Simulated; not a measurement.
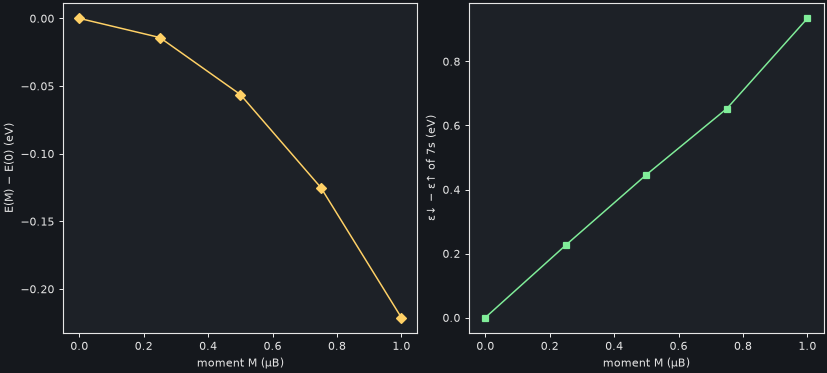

For Ac²⁺ in [Rn] 7s1, the spin moment of the 7s shell is fixed at a series of values. Method: scalar-relativistic Kohn-Sham, PBEsol, spin-polarised, spherical densities, finite nucleus; computed with the in-house radial solver. The plot shows the energy and the exchange splitting.

### What is the spin-polarisation energy, and which exchange integral follows?

The energy falls with the moment, to −0.221 eV at M = 1 μB, the largest moment run; with one electron or hole in the shell the exact energy would hardly depend on M, so most of the fall is the functional's fractional-spin error. A fit E = −I M²/4 gives an exchange integral I of about 0.89 eV, and the exchange splitting grows nearly in proportion to M, to 0.934 eV (0.93 eV per μB).

Cost: 5 timed runs behind this took 0.34 s of wall time each, on one thread (processor not recorded).
